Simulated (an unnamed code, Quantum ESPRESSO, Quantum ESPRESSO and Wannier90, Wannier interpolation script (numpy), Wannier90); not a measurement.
# Spin Hall response of 1T NiTe2 monolayer

How well does 1T NiTe2 monolayer turn a charge current into a spin current?

Calculated with Quantum ESPRESSO and Wannier90; PBE, plane waves, spinors with spin–orbit coupling; Wannier interpolation.

## Step 1: The starting structure

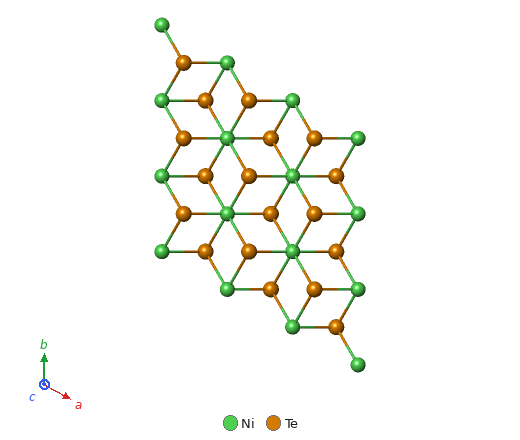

The cell as given, from above (nickel green, tellurium orange). 3×3×1 cells are drawn. Some periodic images of atoms are drawn too.

The cell holds 3 atoms: 1 Ni and 2 Te. Its edges and angles: a = 3.595 Å, b = 3.595 Å, c = 16.020 Å, α = 90.0°, β = 90.0°, γ = 120.0°. own sheet built from covalent radii, 13 A of vacuum; start for a relaxation. Vacuum lies along c.

 

## Step 2: Coarse relaxation

The built sheet is only a guess, so atoms and in-plane cell are relaxed first, cheaply: no spin–orbit coupling and a coarse mesh. The height of the cell is held.

Contents of input.yaml:

```yaml
crystal:
  lattice:
    - [3.59464, 0.0, 0.0]
    - [-1.79732, 3.11305, 0.0]
    - [0.0, 0.0, 16.02]
  atoms:
    - { symbol: Ni, position: [0.0, 0.0, 0.5] }
    - { symbol: Te, position: [0.33333333, 0.66666667, 0.59436716] }
    - { symbol: Te, position: [0.66666667, 0.33333333, 0.40563284] }
kpoints:
  mp_grid: { grid: [6, 6, 1] }
scf:
  occupations: { method: fermi_dirac, width: 0.05 }
  max_iter: 100
hamiltonian:
  xc: pbe
relax:
  adjacent_minimum: "off"
  f_tol: 0.05
  max_steps: 40
  cell: { fix: [c, alpha, beta] }
```

Run with:

```
$ dft run input.yaml --threads 4 --pin off --max-ram 10240MiB --backend cpu --events-out ev --progress --plain --runs-dir out
```

Numbers of over 12 decimals in the logs are rounded to 6 here.

Log:

```text
Engine: dft, aarch64-unknown-linux-gnu
Pseudopotentials: kind: paw
Pseudopotential: Ni, paw, valence charge 18, recommended cutoff 420 eV (normal), Ni.paw
Pseudopotential: Te, paw, valence charge 16, recommended cutoff 420 eV (normal), Te.paw
Functional definition: PBE
  parameter kappa = 0.804
  parameter beta = 0.066725
  exchange = pbe_x(kappa = kappa, mu = beta*pi^2/3)
[...]
F+E_penalty+E_count = -19800.04899161 eV   max|allowed force component| = 1.852e-2 eV/Å   (the final SCF, on the basis selected at the relaxed cell)
  cell:  # Å, volume = 200.4302 Å³
    - [3.800888, 0, 0]
    - [-1.900444, 3.291665, 0]
    - [0, 0, 16.02]
  atoms:
    - { symbol: Ni, position: [0, 0, 0.500000] }
    - { symbol: Te, position: [0.333333, 0.666667, 0.584347] }
    - { symbol: Te, position: [0.666667, 0.333333, 0.415653] }
[key lines of the parts left out:]
SCF converged after 9 iterations
Free energy (F): -19800.048992 eV
Fermi energy:    1.396659 eV
P = ⅓ Tr σ = 0.0202 GPa (0.202 kbar)
```

Elapsed: 4.5 s, on 4 threads of Arm Neoverse V2, shared host; peak memory 0.49 GiB; 15 s of CPU time.

The steps of the relaxation:

```tsv
step	energy less that of the first step (eV)	largest force component (eV/Å)	pressure (GPa)	volume (Å³)
1	0.0000	0.0075	0.65	179.27
2	-0.0277	0.0894	0.11	188.27
3	-0.0814	0.0616	0.26	198.12
4	-0.0758	0.0957	-0.10	204.41
5	-0.0823	0.0843	-0.18	200.62
6	-0.0831	0.0192	0.01	200.43
7*	-0.0852	0.0185	0.02	200.43
```

Relaxation steps marked * repeat the geometry before them on a plane-wave basis chosen anew for their cell, so energy and pressure can jump there. Relaxation step 4 was tried and not accepted.

The run keeps the 12 symmetry operations that it works with, so distortions that break them were not tested.

```tsv
cell as run	before	after	change
a (Å)	3.595	3.801	+5.7 %
b (Å)	3.595	3.801	+5.7 %
```

The atoms that moved most (Å, along periodic axes as changes of fractional coordinates times the final cell, across vacuum about the mean position):

```tsv
atom	dx	dy	dz	length
Te2	0.000	0.000	-0.161	0.161
Te3	0.000	0.000	0.161	0.161
```

Final coordinates:

```xyz
3
Lattice="3.8009 0.0000 0.0000 -1.9004 3.2917 0.0000 0.0000 0.0000 16.0200" Properties=species:S:1:pos:R:3
Ni    0.0000    0.0000    8.0100
Te    0.0000    2.1944    9.3612
Te    1.9004    1.0972    6.6588
```

## Step 3: Relaxation

A finer mesh and a tighter force limit finish the relaxation; a new start also renews the basis for the changed cell.

Contents of input.yaml:

```yaml
crystal:
  lattice:
    - [3.8008876698, 0.0, 0.0]
    - [-1.9004438349, 3.291665279, 0.0]
    - [0.0, 0.0, 16.02]
  atoms:
    - { symbol: Ni, position: [0.0, 0.0, 0.5] }
    - { symbol: Te, position: [0.3333333333, 0.6666666667, 0.5843468969] }
    - { symbol: Te, position: [0.6666666667, 0.3333333333, 0.4156531031] }
kpoints:
  mp_grid: { grid: [7, 7, 1] }
scf:
  occupations: { method: fermi_dirac, width: 0.05 }
  max_iter: 100
hamiltonian:
  xc: pbe
relax:
  adjacent_minimum: "off"
  f_tol: 0.01
  max_steps: 60
  cell: { fix: [c, alpha, beta] }
```

Log:

```text
[...]
Crystal: 3 atoms, lattice volume = 200.430 Å³
Basis set: ecut = 420 eV, 3929 PW (Γ), exchange–correlation on 54×54×216 points (8 copies of the dense FFT grid, shifted against one another)
Bands: 30, of which v1, the nominal top of the filled ones, is band 25 counted from 1 (24 counted from 0)
Symmetry: 12 space group operations
[...]
k-points: 8 of 49
[...]
-0.000000      -0.000000       0.000000
  P = ⅓ Tr σ = 0.0019 GPa (0.019 kbar)
--- Relaxed structure (3 steps of the walk, 2 accepted, 1 SCFs on fresh bases) ---
[...]
cell:  # Å, volume = 200.6115 Å³
    - [3.802606, 0.0, 0]
    - [-1.901303, 3.293154, 0]
    - [0, 0, 16.02]
  atoms:
    - { symbol: Ni, position: [0, 0, 0.5] }
    - { symbol: Te, position: [0.333333, 0.666667, 0.584126] }
    - { symbol: Te, position: [0.666667, 0.333333, 0.415874] }
[key lines of the parts left out:]
SCF converged after 6 iterations
Free energy (F): -19800.090740 eV
Fermi energy:    1.286940 eV
```

Run time: 2.7 s. Hardware: 4 threads; peak memory 0.5 GiB; 9.3 s of CPU time.

Little changed from the start: no atom moved by 0.005 Å and no cell edge by 0.1 %.

The relaxations use PAW potentials, the runs below norm-conserving ones.

## Step 4: SCF on spinors

Without spin–orbit coupling the spin Hall conductivity of a non-magnetic crystal vanishes, so the run uses two-component states. It also sets the energy scale for the windows of the Wannier step.

Contents of scf.in:

```
&control
  calculation = 'scf', prefix = 'w', outdir = './tmp', pseudo_dir = './pseudo'
/
&system
  ibrav = 0, nat = 3, ntyp = 2
  ecutwfc = 83
  occupations = 'smearing', smearing = 'fd', degauss = 0.003675
  nbnd = 59
  noncolin = .true., lspinorb = .true.
/
&electrons
  conv_thr = 1e-09, mixing_beta = 0.4, mixing_mode = 'plain', electron_maxstep = 100
/
CELL_PARAMETERS angstrom
 3.80260645 0.00000000 0.00000000
 -1.90130323 3.29315379 -0.00000000
 0.00000000 -0.00000000 16.02000000
ATOMIC_SPECIES
 Ni 1.0 Ni.upf
 Te 1.0 Te.upf
ATOMIC_POSITIONS crystal
 Ni 0.00000000 0.00000000 0.50000000
 Te 0.33333333 0.66666667 0.58412607
 Te 0.66666667 0.33333333 0.41587393
K_POINTS automatic
 6 6 1 0 0 0
```

Run with:

```
$ OMP_NUM_THREADS=1 mpirun -n 4 pw.x -nk 4 -in scf.in > scf.out
```

Log:

```text
[excerpt: banner, timings and solver notes left out]
Program PWSCF v.7.5 starts
     bravais-lattice index     =            0
     lattice parameter (alat)  =       7.1859  a.u.
     unit-cell volume          =    1353.7938 (a.u.)^3
     number of atoms/cell      =            3
     number of atomic types    =            2
     number of electrons       =        50.00
     number of Kohn-Sham states=           59
     kinetic-energy cutoff     =      83.0000  Ry
     charge density cutoff     =     332.0000  Ry
     scf convergence threshold =      1.0E-09
     mixing beta               =       0.4000
     number of iterations used =            8  plain     mixing
     Exchange-correlation= PBE
                           (   1   4   3   4   0   0   0)
     Non magnetic calculation with spin-orbit
     celldm(1)=   7.185885  celldm(2)=   0.000000  celldm(3)=   0.000000
     celldm(4)=   0.000000  celldm(5)=   0.000000  celldm(6)=   0.000000
     crystal axes: (cart. coord. in units of alat)
               a(1) = (   1.000000   0.000000   0.000000 )
               a(2) = (  -0.500000   0.866025  -0.000000 )
               a(3) = (   0.000000  -0.000000   4.212900 )
     reciprocal axes: (cart. coord. in units 2 pi/alat)
               b(1) = (  1.000000  0.577350  0.000000 )
               b(2) = ( -0.000000  1.154701  0.000000 )
               b(3) = ( -0.000000  0.000000  0.237366 )
     PseudoPot. # 1 for Ni read from file:
     ./pseudo/Ni.upf
     Pseudo is Norm-conserving + core correction, Zval = 18.0
     Generated using ONCVPSP code by D. R. Hamann
     PseudoPot. # 2 for Te read from file:
     ./pseudo/Te.upf
     Pseudo is Norm-conserving + core correction, Zval = 16.0
     Generated using ONCVPSP code by D. R. Hamann
     atomic species   valence    mass     pseudopotential
     Ni               18.00     1.00000     Ni( 1.00)
     Te               16.00     1.00000     Te( 1.00)
     12 Sym. Ops., with inversion, found
   Cartesian axes
     site n.     atom                  positions (alat units)
         1        Ni     tau(   1) = (   0.0000000   0.0000000   2.1064499  )
         2        Te     tau(   2) = (  -0.0000000   0.5773503   2.4608646  )
         3        Te     tau(   3) = (   0.5000000   0.2886751   1.7520352  )
     number of k points=     7  Fermi-Dirac smearing, width (Ry)=  0.0037
                       cart. coord. in units 2pi/alat
        k(    1) = (   0.0000000   0.0000000   0.0000000), wk =   0.0277778
[... cut ...]
    -3.1898  -3.1898  -2.8981  -2.8981  -2.2049  -2.2049  -2.0674  -2.0674
    -1.5109  -1.5109  -0.7525  -0.7525  -0.2005  -0.2005  -0.1045  -0.1045
     0.8485   0.8485   1.6802   1.6802   2.2101   2.2101   6.1585   6.1587
     6.1869   6.1869   6.6786
          k = 0.1667 0.4811 0.0000 ( 17284 PWs)   bands (ev):
  -102.4181-102.4181 -64.2741 -64.2741 -62.0789 -62.0789 -62.0753 -62.0753
   -36.6218 -36.6218 -36.6214 -36.6214 -36.6036 -36.6036 -36.6021 -36.6021
   -35.1609 -35.1609 -35.1598 -35.1598 -35.1486 -35.1486 -35.1457 -35.1457
   -35.1347 -35.1347 -35.1326 -35.1326 -10.1409 -10.1409  -9.4336  -9.4336
    -4.1710  -4.1710  -3.2695  -3.2695  -2.4054  -2.4054  -1.8803  -1.8803
    -1.6597  -1.6597  -0.9030  -0.9030  -0.7433  -0.7433  -0.4704  -0.4704
    -0.0128  -0.0128   1.5985   1.5985   2.2509   2.2509   5.6401   5.6401
     6.8604   6.8605   7.4038
          k = 0.3333 0.5774 0.0000 ( 17226 PWs)   bands (ev):
  -102.4181-102.4181 -64.2740 -64.2740 -62.0788 -62.0788 -62.0753 -62.0753
   -36.6213 -36.6213 -36.6212 -36.6212 -36.6028 -36.6028 -36.6027 -36.6027
   -35.1597 -35.1597 -35.1596 -35.1596 -35.1484 -35.1484 -35.1463 -35.1463
   -35.1345 -35.1345 -35.1323 -35.1323  -9.5924  -9.5924  -9.5898  -9.5898
    -4.1077  -4.1077  -3.4232  -3.4232  -3.1574  -3.1574  -1.6924  -1.6924
    -1.5475  -1.5475  -1.3923  -1.3923  -0.8504  -0.8504  -0.3311  -0.3311
    -0.2634  -0.2634   1.6238   1.6238   1.7496   1.7496   5.8586   5.8586
     7.7493   7.7566   7.7566
     the Fermi energy is     1.4955 ev
!    total energy              =    -754.80294290 Ry
     estimated scf accuracy    <          5.6E-10 Ry
     smearing contrib. (-TS)   =      -0.00136026 Ry
     internal energy E=F+TS    =    -754.80158265 Ry
     The total energy is F=E-TS. E is the sum of the following terms:
     one-electron contribution =   -2364.69889704 Ry
     hartree contribution      =    1184.55477391 Ry
     xc contribution           =    -141.28866450 Ry
     ewald contribution        =     566.63120499 Ry
     convergence has been achieved in  12 iterations
     XML data file, charge density, pseudopotentials, collected wavefunctions
     Called by init_run:
     Called by electrons:
     Called by c_bands:
     Called by *egterg:
     Called by h_psi:
     General routines
     Parallel routines
=------------------------------------------------------------------------------=
   JOB DONE.
=------------------------------------------------------------------------------=
=------------------------------------------------------------------------------=
   JOB DONE.
=------------------------------------------------------------------------------=
```

This step gave:

```yaml
fermi_energy: 1.496 eV
```

The run, held to time reversal, converged; its Fermi energy lies at 1.50 eV on this program's zero.

## Step 5: States along a path

A path that lies mostly off the mesh serves as the test of the interpolation.

Contents of bands.in:

```
&control
  calculation = 'bands', prefix = 'w', outdir = './tmp', pseudo_dir = './pseudo', verbosity = 'low'
/
&system
  ibrav = 0, nat = 3, ntyp = 2
  ecutwfc = 83
  occupations = 'smearing', smearing = 'fd', degauss = 0.003675
  nbnd = 59
  noncolin = .true., lspinorb = .true.
/
&electrons
  conv_thr = 1e-09, mixing_beta = 0.4, mixing_mode = 'plain', electron_maxstep = 100, diago_full_acc = .true.
/
CELL_PARAMETERS angstrom
 3.80260645 0.00000000 0.00000000
 -1.90130323 3.29315379 -0.00000000
 0.00000000 -0.00000000 16.02000000
ATOMIC_SPECIES
 Ni 1.0 Ni.upf
 Te 1.0 Te.upf
ATOMIC_POSITIONS crystal
 Ni 0.00000000 0.00000000 0.50000000
 Te 0.33333333 0.66666667 0.58412607
 Te 0.66666667 0.33333333 0.41587393
K_POINTS crystal_b
4
 0.00000000 0.00000000 0.00000000 10
 0.50000000 0.00000000 0.00000000 10
 0.33333333 0.33333333 0.00000000 10
 0.00000000 0.00000000 0.00000000 10
```

Run with:

```
$ OMP_NUM_THREADS=1 mpirun -n 4 pw.x -nk 4 -in bands.in > bands.out
```

Log:

```text
[excerpt: banner, timings and solver notes left out]
[banner, memory and clock lines left out]
     bravais-lattice index     =            0
     lattice parameter (alat)  =       7.1859  a.u.
     unit-cell volume          =    1353.7938 (a.u.)^3
     number of atoms/cell      =            3
     number of atomic types    =            2
     number of electrons       =        50.00
     number of Kohn-Sham states=           59
     kinetic-energy cutoff     =      83.0000  Ry
     charge density cutoff     =     332.0000  Ry
     Exchange-correlation= PBE
[...]
-36.6254 -36.6254 -36.6230 -36.6230 -36.6068 -36.6068 -36.6005 -36.6005
   -35.1648 -35.1648 -35.1645 -35.1645 -35.1506 -35.1506 -35.1405 -35.1405
   -35.1396 -35.1396 -35.1343 -35.1343 -11.9137 -11.9137  -9.8979  -9.8979
    -3.4336  -3.4336  -2.3065  -2.3065  -2.2135  -2.2135  -0.9995  -0.9995
    -0.9697  -0.9697  -0.3314  -0.3314   0.4277   0.4277   1.5287   1.5287
     2.0617   2.0617   2.6317   2.6317   3.1225   3.1225   5.0790   5.0790
     5.5233   5.5233   6.1351
     XML data file, pseudopotentials, collected wavefunctions
```

Hardware: 4 MPI ranks.

## Step 6: States on the Wannier mesh

This interface needs every point of a uniform mesh, without symmetry, and many empty states for the outer window.

Contents of nscf.in:

```
&control
  calculation = 'nscf', prefix = 'w', outdir = './tmp', pseudo_dir = './pseudo', verbosity = 'low'
/
&system
  ibrav = 0, nat = 3, ntyp = 2
  ecutwfc = 83
  occupations = 'smearing', smearing = 'fd', degauss = 0.003675
  nbnd = 122
  noncolin = .true., lspinorb = .true.
  nosym = .true., noinv = .true.
/
&electrons
  conv_thr = 1e-09, mixing_beta = 0.4, mixing_mode = 'plain', electron_maxstep = 100, diago_full_acc = .true.
/
CELL_PARAMETERS angstrom
 3.80260645 0.00000000 0.00000000
 -1.90130323 3.29315379 -0.00000000
 0.00000000 -0.00000000 16.02000000
ATOMIC_SPECIES
 Ni 1.0 Ni.upf
 Te 1.0 Te.upf
ATOMIC_POSITIONS crystal
 Ni 0.00000000 0.00000000 0.50000000
 Te 0.33333333 0.66666667 0.58412607
 Te 0.66666667 0.33333333 0.41587393
K_POINTS crystal
16
 0.0000000000 0.0000000000 0.0000000000 0.06250000
 0.0000000000 0.2500000000 0.0000000000 0.06250000
 0.0000000000 0.5000000000 0.0000000000 0.06250000
 ... (the rest of the uniform mesh)
```

Run with:

```
$ OMP_NUM_THREADS=1 mpirun -n 4 pw.x -nk 4 -in nscf.in > nscf.out
```

Log:

```text
[excerpt: banner, timings and solver notes left out]
[banner, memory and clock lines left out]
     bravais-lattice index     =            0
     lattice parameter (alat)  =       7.1859  a.u.
     unit-cell volume          =    1353.7938 (a.u.)^3
     number of atoms/cell      =            3
     number of atomic types    =            2
     number of electrons       =        50.00
     number of Kohn-Sham states=          122
     kinetic-energy cutoff     =      83.0000  Ry
     charge density cutoff     =     332.0000  Ry
[...]
13.0283  13.0283  13.2344  13.2344  15.2111  15.2111  15.3852  15.3852
    15.5952  15.5952  15.9751  15.9751  16.3519  16.3519  16.6993  16.6993
    16.9830  16.9830  17.0453  17.0453  17.8166  17.8166  17.9841  17.9841
    18.6200  18.6200  18.7160  18.7160  19.3886  19.3886  19.5774  19.5774
    20.7210  20.7210
     the Fermi energy is     1.2993 ev
     (compare with:     1.4955 eV, computed in scf)
     XML data file, pseudopotentials, collected wavefunctions
```

## Step 7: The interface to Wannier90

Overlaps between neighbouring points give spreads and the position operator; the spin matrices serve the spin current.

Contents of pw2wan.in:

```
&inputpp
  outdir = './tmp', prefix = 'w', seedname = 'w'
  write_mmn = .true., write_amn = .true., write_spn = .true., spn_formatted = .true.
/
```

Run with:

```
$ OMP_NUM_THREADS=1 mpirun -n 4 pw2wannier90.x -in pw2wan.in > pw2wannier90.out
```

Log:

```text
[excerpt: banner, timings and solver notes left out]
[banner, memory and clock lines left out]
     Reading nscf_save data
     ./tmp/w.save/
     IMPORTANT: XC functional enforced from input :
     Exchange-correlation= PBE
                           (   1   4   3   4   0   0   0)
     Any further DFT definition will be discarded
     Please, verify this is what you really want
     Reading collected, re-writing distributed wavefunctions
      Spin CASE ( non-collinear )
  Wannier mode is: standalone
  -----------------
  *** Reading nnkp
  -----------------
[...]
0.000000    0.000000    2.106450  2  1  1    1.000000
[... cut ...]
  *** Compute  A projections
  Number of local k points =       16
  AMN calculated
  ---------------
  *** Compute  M
  ---------------
  Number of local k points =       16
  MMN calculated
  ------------------
  *** Compute  Spin
  ------------------
  Number of local k points =       16
  SPIN calculated
  *** Orbital terms are not computed
  *** SHC terms are not computed
  ----------------
  *** Write bands
  ----------------
  *** Plot info is not printed
  *** Parity info is not printed
  ------------
  *** Stop pp
  ------------
     Internal routines:
     Internal routines:
```

(Part 1 of 3 ends here.)

[Logs and program files are shortened in this print: banners, set-up blocks, solver, clock and traceback lines can be left out without a mark of their own.]

[Logs are printed without paths, hosts, clocks, repeated set-up lines and the standing remarks that a program may print on its own settings, such as how far it seeks lower states.]

[Hosts, paths, dates, database ids (printed as entryN), source tags and the programs' standing remarks are cut or masked in the printed files.]

[Where a cell is said to come from a database of computed structures, the database is the Materials Project.]

[Lattice constants of own cells that a recipe calls measured were typed without a cited source.]
